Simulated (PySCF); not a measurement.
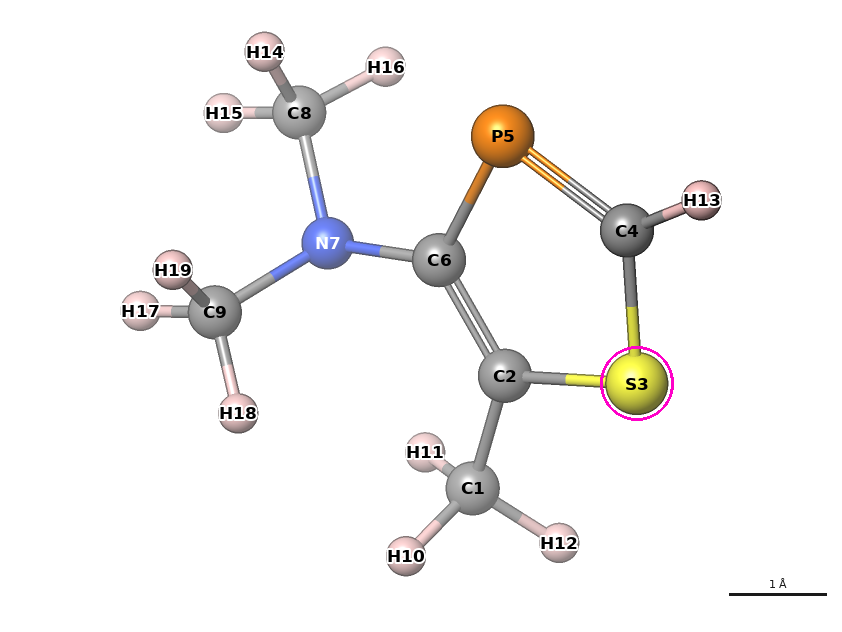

Orthographic view. Depth is shown by fading: the farther an atom, the more it takes the colour of the background. The geometry was computed by an optimisation with PBE0-D3(BJ)/def2-SVP. No frequency run is at hand to confirm it as a minimum.

Question: Name the neighbours of the circled atom.

Answer: The circled atom is S3; it is bonded to C2, C4.

Question: Which atom is nearest the viewer?

Answer: H13, 2.6 Å in front of the mean position.

Question: Of C9 and H19, which is nearer the viewer?

Answer: H19; the bond to C9 points away from the viewer, so it looks shorter than its 1.11 Å.

Question: What is the shortest path along bonds from the circled atom to H12?

Answer: S3–C2–C1–H12, 3 bonds; through space the two are 2.86 Å apart.

Run time: the PBE0-D3(BJ)/def2-SVP geometry optimisation behind this (19 atoms in its input) needed 94 s (wall time) on one thread of Arm Neoverse V2, with a peak memory of 0.84 GiB. The host was shared with other jobs.
